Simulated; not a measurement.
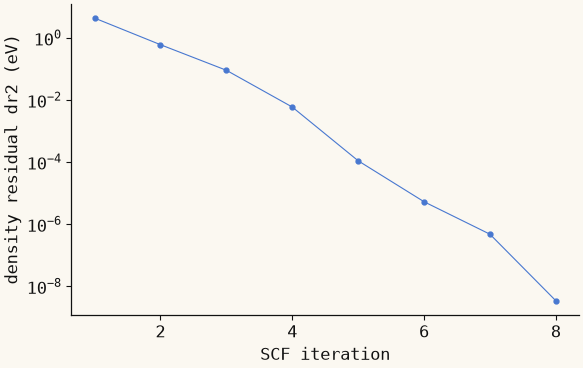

The plot shows the SCF iterations of a calculation: density residual dr2. The starting density is a sum of atomic densities corrected by a trained network.

HfRu (2 atoms in the cell), run with an electronic-structure code.

```
crystal:
  lattice:
    - [2.27271469, 0.0, 0.0]
    - [0.0, 2.27271469, 0.0]
    - [0.0, 0.0, 2.27271469]
  atoms:
    - { symbol: Hf, position: [0.0, 0.0, 0.0] }
    - { symbol: Ru, position: [0.5, 0.5, 0.5] }
basis:
  ecutwfc: 420
  ecutrho_ratio: 4
kpoints:
  mp_grid: { grid: [10, 10, 10] }
hamiltonian:
  xc: pbe
scf:
  occupations: { method: gaussian, width: 0.05 }
  max_iter: 60
output:
  forces: true
  stress: true
```

Command:
```bash
dft run input.yaml --threads 2 --pin off --max-ram 2662MiB --backend cpu --events-out ev --progress --plain --runs-dir out
```

Q: Was self-consistency reached?

A: The run converged; it took 8 iterations. The residual falls at every step.

Q: Is anything amiss with this input?

A: The input holds a fault (a lattice far too small). The SCF closed all the same, which doesn't make the results meaningful for the real system.

The run behind this (2 atoms in its input) took 1.9 s (wall time) on 2 threads of Arm Neoverse V1, with a peak memory of 0.28 GiB. The host was shared with other jobs. The program was a development build.
